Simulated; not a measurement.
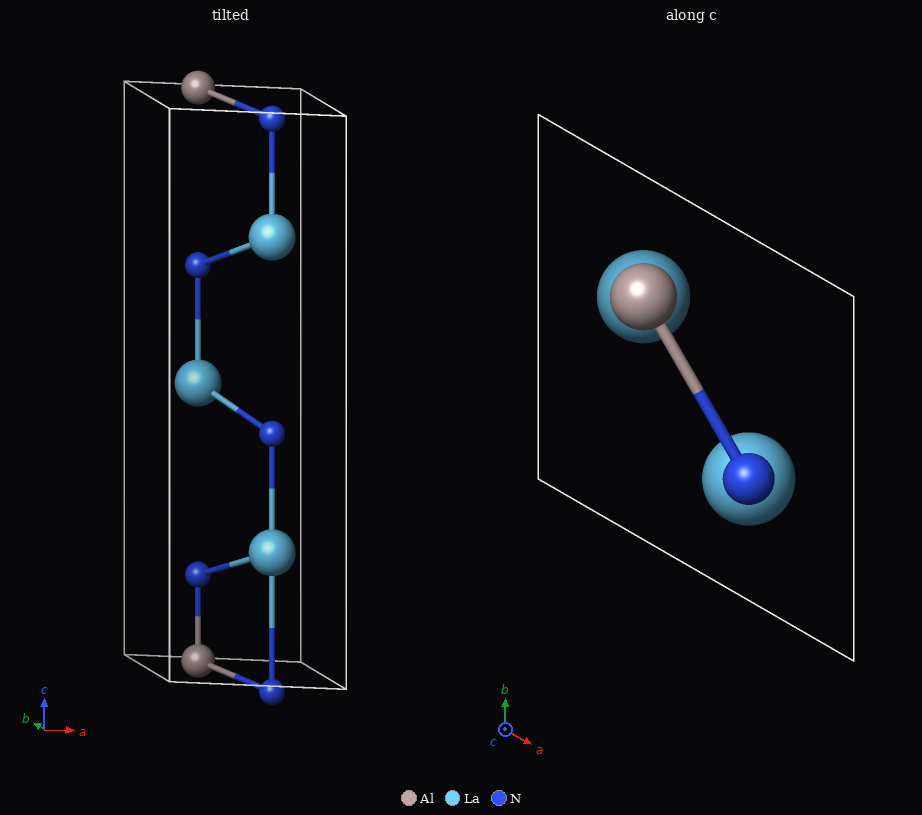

Figure: ball-and-stick view slightly off an axis and along the c axis. One conventional unit cell is outlined, and atoms on its boundary appear in each equivalent place.

La₃AlN₄, space group P3m1 (No. 156), a = 3.836 Å, b = 3.836 Å, c = 12.125 Å, α = 90.00°, β = 90.00°, γ = 120.00°. The structure comes from a structure type filled with these elements by a generator (whether the compound takes this form wasn't checked). Earlier steps of the study, as a rule a relaxation of our own, may have changed the cell and positions, so they can lie some per cent off the listed ones. It was run through an electronic-structure code as a DFT input.

This one geometry was computed with an electronic-structure code (DFT, plane waves, PAW) at five levels of theory: PBE0, PBE, HSE06, PBE with spin-orbit coupling and r2SCAN. It was relaxed beforehand with r2SCAN.

**Which level gives the highest pressure at this volume, and what does that say about its equilibrium volume?**

Highest: PBE (0.9 GPa) and PBE with spin-orbit coupling (0.8 GPa), which points to the largest equilibrium volume. Lowest, with the smallest volume: PBE0 (-0.8 GPa) and HSE06 (-0.9 GPa). Levels within 0.5 GPa of each other can't be told apart.

**How does the band gap change with the level of theory?**

PBE with spin-orbit coupling: a gap of 0.38 eV, indirect; PBE: a gap of 0.40 eV, indirect; r2SCAN: a gap of 0.65 eV, indirect; HSE06: a gap of 1.26 eV, indirect; PBE0: a gap of 1.93 eV, indirect.

**Collect the results in a table.**

| level | cutoff (eV) | k-mesh of the run's cell | gap (eV) | pressure (GPa) |
| --- | --- | --- | --- | --- |
| PBE0 | 420 | 6×6×2 | 1.93 | -0.8 |
| PBE | 420 | 12×12×2 | 0.40 | 0.9 |
| HSE06 | 420 | 6×6×2 | 1.26 | -0.9 |
| PBE with spin-orbit coupling | 420 | 12×12×2 | 0.38 | 0.8 |
| r2SCAN | 500 | 12×12×2 | 0.65 | 0.0 |

Gaps are taken on the k-mesh, the band path or extra points of each run.

Cost: 5 timed runs behind this (inputs of 8 atoms) took 4.4 to 90 s of wall time each (median 23 s), on 4 threads of AMD EPYC 9R45 (Zen 5). For example: PBE band structure, 4.4 s; r2SCAN single point, 5.6 s; PBE0 single point, 90 s; HSE06 single point, 90 s. Launch command: `dft run input.yaml --threads 4 --pin off --max-ram 6451MiB --backend cpu --events-out ev --progress --plain --runs-dir out`. Each time covers all that its run computed. The hosts were shared with other jobs. The program was a development build.
